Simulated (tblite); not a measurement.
## C10H22O3: geometry relaxation (part 1 of 2)

C10H22O3, computed with GFN2-xTB geometry optimisation, gas phase (tblite 0.8.0).

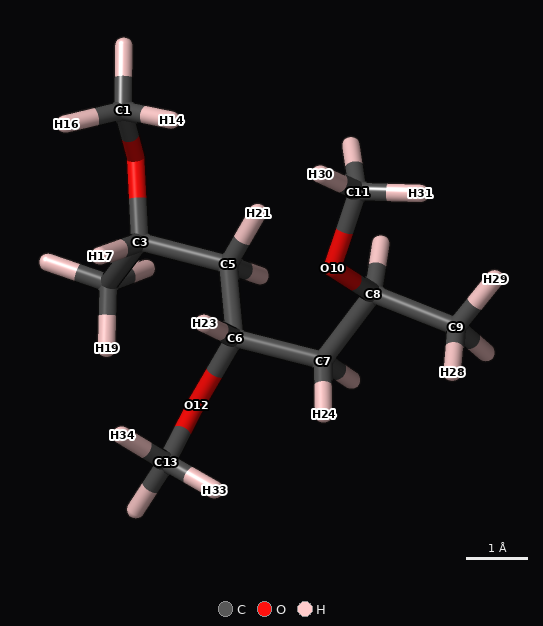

Fig. 1: The input geometry (stick view, seen at a tilt; atoms are numbered from 1 in the order of the input). Bond lengths as drawn: C–C 1.51 to 1.55 Å, C–H 1.08 to 1.11 Å and C–O 1.41 to 1.44 Å.

### Input
```
{"job": {"xc": "GFN2-xTB", "basis": "xTB", "kind": "relax"}, "charge": 0, "multiplicity": 1}
C      2.417800     2.650200    -0.324800
O      2.904900     1.465800     0.259500
C      2.346500     0.267600    -0.298600
C      3.405400    -0.803600    -0.176500
C      1.043900    -0.083200     0.466300
C      0.020600    -0.851300    -0.401800
C     -1.240600    -1.217400     0.393600
C     -1.995200    -0.021400     0.994300
C     -3.304400    -0.506800     1.621200
O     -2.267300     0.898300    -0.064900
C     -2.583500     2.206400     0.385200
O      0.646100    -2.061200    -0.855900
C      0.107300    -2.540800    -2.072000
H      1.326200     2.718100    -0.228900
H      2.854100     3.515000     0.194300
H      2.691300     2.699900    -1.367300
H      2.137500     0.441700    -1.364300
H      4.330600    -0.493800    -0.657800
H      3.098700    -1.755000    -0.611000
H      3.663200    -0.985300     0.890000
H      0.581500     0.846300     0.834200
H      1.299700    -0.667600     1.350800
H     -0.233400    -0.218400    -1.249400
H     -1.923200    -1.775300    -0.272400
H     -0.977700    -1.924600     1.197100
H     -1.396800     0.448900     1.768900
H     -3.126800    -1.285300     2.360900
H     -3.994900    -0.886800     0.860300
H     -3.825900     0.318900     2.122500
H     -2.689600     2.855800    -0.480300
H     -3.517300     2.215700     0.938500
H     -1.775900     2.607900     1.011600
H     -0.944700    -2.802900    -1.977700
H      0.244800    -1.802000    -2.867800
H      0.665700    -3.441200    -2.365400
```

The first line tells a small driver script what to run in tblite; the rest is the geometry in Å.

Hardware: 1 CPU thread, shared host.

Command:
```bash
OMP_NUM_THREADS=1 python <driver script> task.json out
```

### Output
```
step      E/eV     max force
  0   -1219.47180    1.181
  1   -1219.53957    0.312
  2   -1219.55400    0.232
  3   -1219.57582    0.263
  4   -1219.58552    0.211
  5   -1219.58984    0.119
  6   -1219.59172    0.105
  7   -1219.59324    0.075
  8   -1219.59419    0.051
  9   -1219.59486    0.060
 10   -1219.59552    0.056
 11   -1219.59634    0.065
 12   -1219.59726    0.075
 13   -1219.59814    0.057
 14   -1219.59899    0.053
 15   -1219.59990    0.068
 16   -1219.60085    0.077
 17   -1219.60164    0.063
 18   -1219.60216    0.033
 19   -1219.60216    0.033
 20   -1219.60236    0.027
 21   -1219.60285    0.027
 22   -1219.60298    0.028
 23   -1219.60339    0.027
 24   -1219.60361    0.028
 25   -1219.60389    0.031
 26   -1219.60418    0.029
 27   -1219.60452    0.031
 28   -1219.60483    0.033
 29   -1219.60511    0.033
 30   -1219.60543    0.043
 31   -1219.60583    0.045
 32   -1219.60630    0.054
 33   -1219.60675    0.044
 34   -1219.60718    0.038
 35   -1219.60762    0.041
 36   -1219.60811    0.047
 37   -1219.60863    0.051
 38   -1219.60917    0.045
 39   -1219.60967    0.051
 40   -1219.61008    0.039
 41   -1219.61038    0.034
 42   -1219.61063    0.031
 43   -1219.61087    0.032
 44   -1219.61112    0.035
 45   -1219.61137    0.030
 46   -1219.61157    0.023
 47   -1219.61174    0.027
 48   -1219.61188    0.024
 49   -1219.61200    0.020
 50   -1219.61209    0.019
 51   -1219.61218    0.024
 52   -1219.61226    0.023
 53   -1219.61234    0.020
 54   -1219.61240    0.016
 55   -1219.61246    0.017
 56   -1219.61252    0.021
 57   -1219.61258    0.015
 58   -1219.61264    0.016
 59   -1219.61272    0.019
 60   -1219.61282    0.028
 61   -1219.61294    0.029
 62   -1219.61307    0.021
 63   -1219.61319    0.020
 64   -1219.61329    0.029
 65   -1219.61340    0.034
 66   -1219.61354    0.030
 67   -1219.61366    0.020
 68   -1219.61376    0.021
 69   -1219.61386    0.026
 70   -1219.61398    0.026
 71   -1219.61412    0.024
 72   -1219.61424    0.023
 73   -1219.61434    0.020
 74   -1219.61442    0.022
 75   -1219.61451    0.019
 76   -1219.61460    0.018
 77   -1219.61468    0.019
 78   -1219.61476    0.018
 79   -1219.61485    0.018
 80   -1219.61495    0.020
 81   -1219.61503    0.018
 82   -1219.61508    0.014
 83   -1219.61511    0.013
 84   -1219.61515    0.011
 85   -1219.61518    0.010
 86   -1219.61521    0.010
 87   -1219.61523    0.010
 88   -1219.61525    0.011
 89   -1219.61527    0.011
 90   -1219.61530    0.011
 91   -1219.61533    0.010
 92   -1219.61536    0.010
 93   -1219.61539    0.012
 94   -1219.61542    0.012
 95   -1219.61545    0.011
 96   -1219.61548    0.013
 97   -1219.61550    0.010
 98   -1219.61552    0.007
 99   -1219.61554    0.008
100   -1219.61555    0.009
101   -1219.61557    0.009
102   -1219.61558    0.007
103   -1219.61560    0.006
104   -1219.61561    0.006
105   -1219.61562    0.008
106   -1219.61563    0.007
107   -1219.61564    0.005
108   -1219.61565    0.005
109   -1219.61566    0.007
110   -1219.61567    0.010
111   -1219.61569    0.010
112   -1219.61571    0.009
113   -1219.61573    0.010
114   -1219.61576    0.009
115   -1219.61579    0.014
116   -1219.61583    0.015
117   -1219.61588    0.014
118   -1219.61591    0.010
119   -1219.61594    0.008
120   -1219.61596    0.009
121   -1219.61597    0.007
122   -1219.61598    0.006
123   -1219.61599    0.006
124   -1219.61600    0.006
125   -1219.61602    0.007
126   -1219.61603    0.008
127   -1219.61605    0.008
128   -1219.61606    0.009
129   -1219.61608    0.010
130   -1219.61609    0.009
131   -1219.61611    0.006
132   -1219.61612    0.005
133   -1219.61612    0.007
134   -1219.61613    0.006
135   -1219.61614    0.006
136   -1219.61615    0.005
137   -1219.61616    0.005
138   -1219.61616    0.006
139   -1219.61618    0.006
140   -1219.61619    0.006
141   -1219.61620    0.006
142   -1219.61621    0.006
143   -1219.61622    0.008
144   -1219.61623    0.008
145   -1219.61624    0.008
146   -1219.61626    0.008
147   -1219.61628    0.008
148   -1219.61630    0.008
149   -1219.61632    0.008
150   -1219.61634    0.008
151   -1219.61636    0.009
152   -1219.61638    0.009
153   -1219.61639    0.006
154   -1219.61641    0.006
155   -1219.61642    0.007
156   -1219.61643    0.008
157   -1219.61644    0.008
158   -1219.61645    0.007
159   -1219.61647    0.008
160   -1219.61649    0.011
161   -1219.61651    0.012
162   -1219.61655    0.013
163   -1219.61657    0.013
164   -1219.61660    0.010
165   -1219.61663    0.009
166   -1219.61666    0.010
167   -1219.61668    0.009
168   -1219.61669    0.009
169   -1219.61670    0.007
170   -1219.61672    0.007
171   -1219.61673    0.008
172   -1219.61674    0.008
173   -1219.61675    0.007
174   -1219.61676    0.006
175   -1219.61677    0.007
176   -1219.61679    0.009
177   -1219.61680    0.010
178   -1219.61682    0.008
179   -1219.61684    0.010
180   -1219.61687    0.013
181   -1219.61690    0.013
182   -1219.61695    0.017
183   -1219.61700    0.017
184   -1219.61707    0.016
185   -1219.61714    0.018
186   -1219.61724    0.021
187   -1219.61736    0.020
188   -1219.61746    0.023
189   -1219.61753    0.039
190   -1219.61764    0.020
191   -1219.61775    0.016
192   -1219.61783    0.022
193   -1219.61796    0.026
194   -1219.61810    0.025
195   -1219.61828    0.025
196   -1219.61847    0.025
197   -1219.61823    0.072
198   -1219.61874    0.020
199   -1219.61886    0.018
200   -1219.61914    0.039
201   -1219.61924    0.019
202   -1219.61933    0.014
203   -1219.61950    0.016
204   -1219.61958    0.020
205   -1219.61967    0.023
206   -1219.61981    0.016
207   -1219.61988    0.023
208   -1219.61995    0.019
209   -1219.62003    0.016
210   -1219.62011    0.016
211   -1219.62017    0.016
212   -1219.62024    0.015
213   -1219.62030    0.018
214   -1219.62035    0.014
215   -1219.62039    0.013
216   -1219.62043    0.016
217   -1219.62049    0.013
218   -1219.62057    0.014
219   -1219.62062    0.015
220   -1219.62068    0.014
221   -1219.62073    0.014
222   -1219.62079    0.014
223   -1219.62085    0.015
224   -1219.62090    0.017
225   -1219.62096    0.017
226   -1219.62103    0.017
227   -1219.62114    0.014
228   -1219.62119    0.016
229   -1219.62128    0.019
230   -1219.62136    0.022
231   -1219.62147    0.019
232   -1219.62158    0.020
233   -1219.62167    0.021
234   -1219.62175    0.022
235   -1219.62183    0.021
236   -1219.62191    0.018
237   -1219.62203    0.015
238   -1219.62211    0.017
239   -1219.62224    0.020
240   -1219.62236    0.025
241   -1219.62249    0.031
242   -1219.62264    0.028
243   -1219.62276    0.024
244   -1219.62287    0.030
245   -1219.62297    0.028
246   -1219.62308    0.020
247   -1219.62316    0.016
248   -1219.62324    0.017
249   -1219.62330    0.018
250   -1219.62337    0.016
251   -1219.62345    0.015
252   -1219.62353    0.019
253   -1219.62360    0.017
254   -1219.62368    0.020
255   -1219.62376    0.019
256   -1219.62386    0.021
257   -1219.62396    0.026
258   -1219.62406    0.025
259   -1219.62415    0.019
260   -1219.62426    0.018
261   -1219.62435    0.017
262   -1219.62444    0.019
263   -1219.62454    0.017
264   -1219.62465    0.018
265   -1219.62477    0.024
266   -1219.62489    0.017
267   -1219.62500    0.017
268   -1219.62509    0.015
269   -1219.62516    0.015
270   -1219.62522    0.015
271   -1219.62527    0.014
272   -1219.62532    0.011
273   -1219.62537    0.014
274   -1219.62543    0.018
275   -1219.62550    0.017
276   -1219.62557    0.016
277   -1219.62564    0.017
278   -1219.62572    0.019
279   -1219.62582    0.024
280   -1219.62593    0.026
281   -1219.62603    0.020
282   -1219.62612    0.017
283   -1219.62619    0.016
284   -1219.62624    0.015
285   -1219.62629    0.011
286   -1219.62635    0.014
287   -1219.62641    0.016
288   -1219.62646    0.014
289   -1219.62652    0.013
290   -1219.62658    0.012
291   -1219.62662    0.013
292   -1219.62666    0.010
293   -1219.62670    0.011
294   -1219.62675    0.012
295   -1219.62680    0.011
296   -1219.62685    0.011
297   -1219.62688    0.012
298   -1219.62691    0.010
299   -1219.62695    0.010
300   -1219.62699    0.010
301   -1219.62701    0.008
302   -1219.62703    0.008
303   -1219.62705    0.008
304   -1219.62707    0.009
305   -1219.62709    0.009
306   -1219.62711    0.010
307   -1219.62713    0.010
308   -1219.62715    0.010
309   -1219.62719    0.012
310   -1219.62722    0.012
311   -1219.62725    0.009
312   -1219.62727    0.009
313   -1219.62729    0.008
314   -1219.62732    0.008
315   -1219.62733    0.007
316   -1219.62735    0.006
317   -1219.62736    0.006
318   -1219.62737    0.006
319   -1219.62738    0.006
320   -1219.62739    0.006
321   -1219.62740    0.005
322   -1219.62741    0.005
323   -1219.62741    0.006
324   -1219.62742    0.006
325   -1219.62743    0.005
326   -1219.62744    0.006
327   -1219.62745    0.006
328   -1219.62745    0.006
329   -1219.62746    0.007
330   -1219.62747    0.006
331   -1219.62748    0.005
332   -1219.62749    0.005
333   -1219.62749    0.007
334   -1219.62750    0.005
335   -1219.62751    0.006
336   -1219.62752    0.007
337   -1219.62753    0.005
338   -1219.62754    0.006
339   -1219.62755    0.006
340   -1219.62756    0.009
341   -1219.62757    0.008
342   -1219.62758    0.008
343   -1219.62760    0.009
344   -1219.62762    0.009
345   -1219.62764    0.012
346   -1219.62766    0.010
347   -1219.62768    0.008
348   -1219.62770    0.008
349   -1219.62772    0.007
350   -1219.62773    0.006
351   -1219.62773    0.005
352   -1219.62774    0.004
```

### Trajectory as extended XYZ (Å, eV, eV/Å), 12 frames, from step=0 to step=352
```
35
Properties=species:S:1:pos:R:3:forces:R:3 step=0 energy=-1219.47180
C     2.4178    2.6502   -0.3248   -0.1620   0.0460   0.6240
O     2.9049    1.4658    0.2595    0.0140   0.0920  -0.1470
C     2.3465    0.2676   -0.2986   -0.1860   0.3760   0.3990
C     3.4054   -0.8036   -0.1765    0.6460  -0.6390   0.7540
C     1.0439   -0.0832    0.4663   -0.0670  -0.0470  -0.1720
C     0.0206   -0.8513   -0.4018    0.6050  -0.3090   0.6500
C    -1.2406   -1.2174    0.3936   -0.2940  -0.3390   0.0140
C    -1.9952   -0.0214    0.9943   -0.5590  -0.4350  -0.6470
C    -3.3044   -0.5068    1.6212   -0.5550   0.1510   0.2030
O    -2.2673    0.8983   -0.0649    0.1760   0.4020   0.3020
C    -2.5835    2.2064    0.3852    0.3260  -0.3220  -0.1400
O     0.6461   -2.0612   -0.8559   -0.2930   0.2530  -0.3200
C     0.1073   -2.5408   -2.0720    0.5320  -0.1440   0.0530
H     1.3262    2.7181   -0.2289   -0.0060   0.0210  -0.0850
H     2.8541    3.5150    0.1943    0.0200  -0.3980  -0.0030
H     2.6913    2.6999   -1.3673    0.0720   0.0510  -0.5650
H     2.1375    0.4417   -1.3643   -0.1290  -0.0080   0.0330
H     4.3306   -0.4938   -0.6578   -0.0680   0.1330  -0.1060
H     3.0987   -1.7550   -0.6110   -0.2130   0.2250   0.0470
H     3.6632   -0.9853    0.8900   -0.3050   0.1860  -0.6130
H     0.5815    0.8463    0.8342    0.1320  -0.2500  -0.3220
H     1.2997   -0.6676    1.3508    0.0240  -0.1130  -0.0950
H    -0.2334   -0.2184   -1.2494   -0.1860   0.0670  -0.2590
H    -1.9232   -1.7753   -0.2724    0.1580   0.3710   0.1510
H    -0.9777   -1.9246    1.1971    0.0870   0.3520  -0.1620
H    -1.3968    0.4489    1.7689    0.2600   0.2450   0.1800
H    -3.1268   -1.2853    2.3609    0.0670   0.0500  -0.0960
H    -3.9949   -0.8868    0.8603    0.3180   0.0040   0.0710
H    -3.8259    0.3189    2.1225    0.2050  -0.1770  -0.0480
H    -2.6896    2.8558   -0.4803    0.0190  -0.1710  -0.1770
H    -3.5173    2.2157    0.9385   -0.1880   0.0520   0.1910
H    -1.7759    2.6079    1.0116   -0.0620  -0.0450   0.0660
H    -0.9447   -2.8029   -1.9777   -0.1650   0.0220  -0.0350
H     0.2448   -1.8020   -2.8678   -0.1500   0.0860  -0.0440
H     0.6657   -3.4412   -2.3654   -0.0740   0.2150   0.2990
35
Properties=species:S:1:pos:R:3:forces:R:3 step=32 energy=-1219.60630
C     2.3894    2.6441   -0.3173   -0.0070   0.0030   0.0030
O     2.9119    1.4705    0.2418   -0.0180  -0.0110  -0.0030
C     2.3476    0.2731   -0.2792   -0.0070  -0.0190  -0.0050
C     3.4002   -0.8205   -0.1508    0.0000  -0.0110   0.0060
C     1.0540   -0.0976    0.4720   -0.0030  -0.0100   0.0090
C     0.0338   -0.8428   -0.3914    0.0130  -0.0040  -0.0320
C    -1.2348   -1.2153    0.3982    0.0190  -0.0130  -0.0050
C    -1.9990   -0.0270    0.9890    0.0260   0.0060  -0.0080
C    -3.3067   -0.5064    1.6269    0.0150   0.0020  -0.0040
O    -2.2277    0.9047   -0.0562   -0.0020  -0.0050  -0.0180
C    -2.5618    2.1993    0.3692    0.0050  -0.0010  -0.0060
O     0.6565   -2.0194   -0.8891   -0.0060  -0.0320   0.0090
C     0.1182   -2.5176   -2.0854   -0.0010   0.0090   0.0020
H     1.3021    2.7142   -0.1925   -0.0120   0.0070   0.0000
H     2.8615    3.4757    0.2030    0.0150  -0.0020   0.0030
H     2.6214    2.7071   -1.3889   -0.0160   0.0160  -0.0020
H     2.1135    0.4285   -1.3442   -0.0060  -0.0100  -0.0020
H     4.2901   -0.5550   -0.7157   -0.0100   0.0070  -0.0020
H     2.9926   -1.7544   -0.5226   -0.0050  -0.0130   0.0090
H     3.6741   -0.9345    0.8942    0.0200   0.0040   0.0020
H     0.5891    0.8209    0.8284    0.0060   0.0170  -0.0040
H     1.3084   -0.7096    1.3366    0.0060  -0.0170   0.0260
H    -0.2544   -0.2027   -1.2371   -0.0270   0.0420  -0.0210
H    -1.9069   -1.7521   -0.2729   -0.0200   0.0170  -0.0090
H    -0.9515   -1.8915    1.2051    0.0140  -0.0050   0.0270
H    -1.3837    0.4514    1.7679    0.0000   0.0170   0.0160
H    -3.0990   -1.2871    2.3526    0.0090  -0.0020   0.0060
H    -3.9657   -0.9027    0.8585   -0.0100   0.0090   0.0030
H    -3.8107    0.3110    2.1366   -0.0170  -0.0100  -0.0050
H    -2.6259    2.8104   -0.5294    0.0140  -0.0030  -0.0100
H    -3.5257    2.2339    0.8887   -0.0020  -0.0200  -0.0030
H    -1.7913    2.6112    1.0341    0.0040   0.0000   0.0090
H    -0.9313   -2.8140   -1.9790    0.0060   0.0030  -0.0010
H     0.1934   -1.7767   -2.8914   -0.0120  -0.0030  -0.0080
H     0.7065   -3.3965   -2.3471    0.0080   0.0330   0.0180
35
Properties=species:S:1:pos:R:3:forces:R:3 step=64 energy=-1219.61329
C     2.3489    2.6304   -0.3037    0.0020   0.0040  -0.0030
O     2.9172    1.4594    0.2144   -0.0020   0.0030   0.0010
C     2.3510    0.2536   -0.2812    0.0030  -0.0010   0.0010
C     3.4105   -0.8319   -0.1373    0.0050   0.0030   0.0030
C     1.0661   -0.1131    0.4845    0.0030  -0.0050   0.0040
C     0.0369   -0.8388   -0.3845   -0.0050  -0.0010   0.0100
C    -1.2220   -1.2190    0.4150   -0.0080  -0.0020   0.0050
C    -1.9856   -0.0244    0.9950    0.0040   0.0160  -0.0120
C    -3.3000   -0.4937    1.6272    0.0060   0.0060  -0.0060
O    -2.1956    0.8963   -0.0633   -0.0180   0.0030  -0.0230
C    -2.5514    2.1932    0.3358   -0.0010  -0.0010   0.0020
O     0.6567   -2.0038   -0.9097   -0.0030   0.0050   0.0030
C     0.1074   -2.4853   -2.1070   -0.0010   0.0030   0.0030
H     1.2762    2.7092   -0.0870    0.0050  -0.0130   0.0070
H     2.8698    3.4596    0.1720   -0.0010   0.0110  -0.0090
H     2.4862    2.6896   -1.3915   -0.0030   0.0080  -0.0040
H     2.1053    0.3886   -1.3467    0.0080  -0.0010   0.0000
H     4.2642   -0.6129   -0.7731    0.0000   0.0020  -0.0040
H     2.9828   -1.7908   -0.4106    0.0030   0.0080  -0.0080
H     3.7487   -0.8622    0.8949    0.0010  -0.0110   0.0040
H     0.6121    0.8045    0.8574    0.0040  -0.0040  -0.0020
H     1.3263   -0.7387    1.3383   -0.0090  -0.0080   0.0090
H    -0.2617   -0.1791   -1.2135   -0.0030  -0.0070   0.0070
H    -1.8986   -1.7601   -0.2480   -0.0020   0.0000  -0.0110
H    -0.9303   -1.8875    1.2259    0.0010   0.0010   0.0110
H    -1.3779    0.4617    1.7757    0.0100  -0.0030   0.0090
H    -3.0965   -1.2675    2.3620   -0.0030   0.0020  -0.0020
H    -3.9567   -0.8956    0.8597    0.0050  -0.0040  -0.0050
H    -3.8085    0.3284    2.1249    0.0030   0.0010   0.0020
H    -2.5464    2.8026   -0.5668    0.0020  -0.0040   0.0050
H    -3.5499    2.2325    0.7850   -0.0050  -0.0130  -0.0020
H    -1.8288    2.6028    1.0537    0.0070  -0.0040   0.0040
H    -0.9170   -2.8525   -1.9780   -0.0010   0.0010   0.0010
H     0.1065   -1.7113   -2.8848   -0.0030   0.0020   0.0020
H     0.7426   -3.3119   -2.4221   -0.0040   0.0020  -0.0020
35
Properties=species:S:1:pos:R:3:forces:R:3 step=96 energy=-1219.61548
C     2.3154    2.6131   -0.3051   -0.0010   0.0030   0.0010
O     2.9245    1.4581    0.2031   -0.0020  -0.0010  -0.0070
C     2.3676    0.2396   -0.2706   -0.0050  -0.0030   0.0040
C     3.4422   -0.8323   -0.1375    0.0000   0.0010  -0.0020
C     1.0947   -0.1413    0.5103   -0.0030  -0.0040   0.0000
C     0.0506   -0.8369   -0.3651   -0.0010  -0.0010   0.0020
C    -1.2116   -1.2146    0.4294    0.0030   0.0010   0.0010
C    -1.9797   -0.0140    0.9897    0.0020   0.0000  -0.0010
C    -3.2995   -0.4768    1.6144    0.0010  -0.0010   0.0000
O    -2.1812    0.8976   -0.0778   -0.0020   0.0030   0.0010
C    -2.5628    2.1896    0.3129    0.0000   0.0050  -0.0020
O     0.6579   -1.9962   -0.9156    0.0010   0.0030  -0.0020
C     0.0838   -2.4601   -2.1082   -0.0010  -0.0010   0.0010
H     1.2576    2.6858   -0.0232    0.0000   0.0020  -0.0020
H     2.8561    3.4583    0.1174   -0.0020   0.0030   0.0060
H     2.3839    2.6500   -1.4006    0.0010  -0.0030   0.0030
H     2.1071    0.3620   -1.3346    0.0110   0.0000   0.0070
H     4.2983   -0.5836   -0.7588    0.0040  -0.0010  -0.0040
H     3.0310   -1.7890   -0.4424    0.0000  -0.0010   0.0000
H     3.7708   -0.8881    0.8967   -0.0030   0.0040   0.0000
H     0.6522    0.7669    0.9182    0.0040  -0.0040  -0.0010
H     1.3609   -0.7952    1.3409    0.0070   0.0020  -0.0020
H    -0.2444   -0.1593   -1.1811   -0.0040  -0.0020   0.0070
H    -1.8812   -1.7631   -0.2351   -0.0010   0.0050   0.0050
H    -0.9263   -1.8731    1.2508   -0.0010  -0.0030  -0.0020
H    -1.3775    0.4785    1.7715    0.0000   0.0000  -0.0010
H    -3.1041   -1.2462    2.3558    0.0010  -0.0010   0.0010
H    -3.9496   -0.8837    0.8436    0.0010   0.0020  -0.0020
H    -3.8107    0.3492    2.1026   -0.0010  -0.0020   0.0010
H    -2.5279    2.8039   -0.5852   -0.0040   0.0020  -0.0060
H    -3.5784    2.2163    0.7232    0.0000   0.0000  -0.0010
H    -1.8713    2.6011    1.0599    0.0010  -0.0040   0.0020
H    -0.9251   -2.8603   -1.9569   -0.0050   0.0000  -0.0020
H     0.0349   -1.6645   -2.8621    0.0000  -0.0020  -0.0030
H     0.7304   -3.2590   -2.4679    0.0000  -0.0020  -0.0010
```

Time and hardware: the GFN2-xTB geometry optimisation behind this (35 atoms in its input) took 6 s (wall time) on one thread of AMD EPYC 7R43. The machine was shared with other jobs.
